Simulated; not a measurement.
Consider InSb (slab).

```
CELL_PARAMETERS angstrom
4.64532 0.00000 0.00000
-2.32266 4.02297 0.00000
0.00000 0.00000 19.04912
ATOMIC_POSITIONS crystal
In 0.33333 0.66667 0.27689
Sb 0.66667 0.33333 0.23623
In 0.22222 0.66667 0.51966
Sb 0.55556 0.33333 0.47900
```

A point of a scan over the structure, not its minimum; PAW files of the earlier set (soft_1).

The calculation used DFT PBE+D3(BJ), scalar-relativistic, plane waves, PAW.

### Predict the valence pseudo-density and electron localisation function between the atoms.

In–Sb (2.79 Å): ρ at the midpoint is about 0.37 e/Å³; the ELF is about 0.60 at the midpoint.

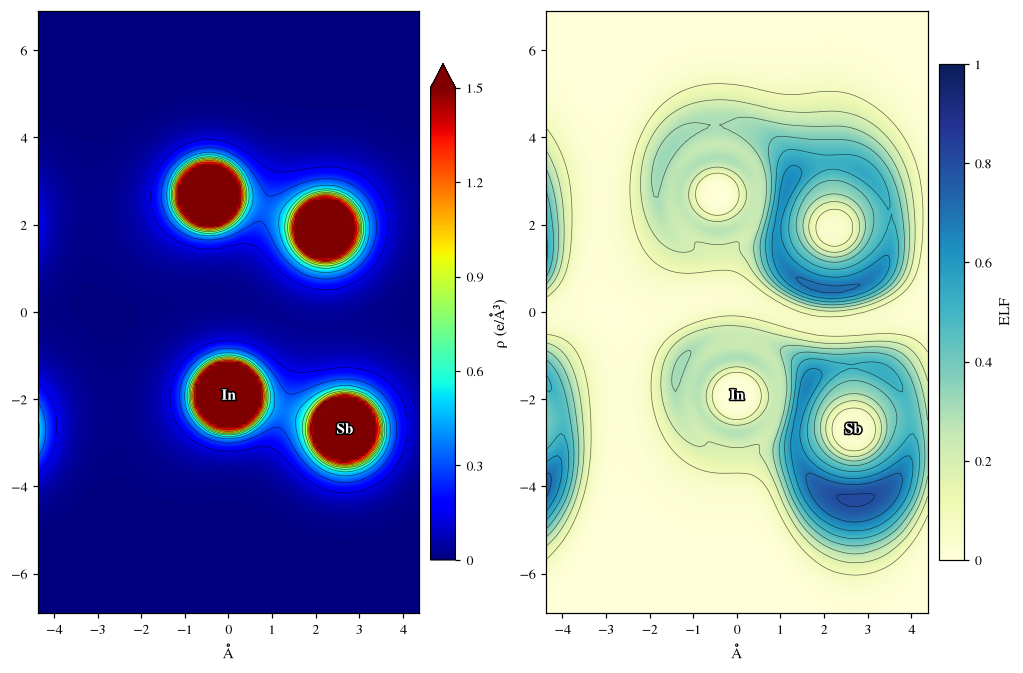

Computed valence pseudo-density and electron localisation function on the (110) plane of the calculation cell, a cut from vacuum to vacuum, in this order. Atoms just off the plane (In, 0.3 Å away and Sb, 0.3 Å away) can leave unmarked features too.

Timing: the PBE+D3(BJ) single point behind this (4 atoms in its input) needed 29 s on one thread of Arm Neoverse V2, with a peak memory of 0.53 GiB. The host was shared, and the program was a development build.
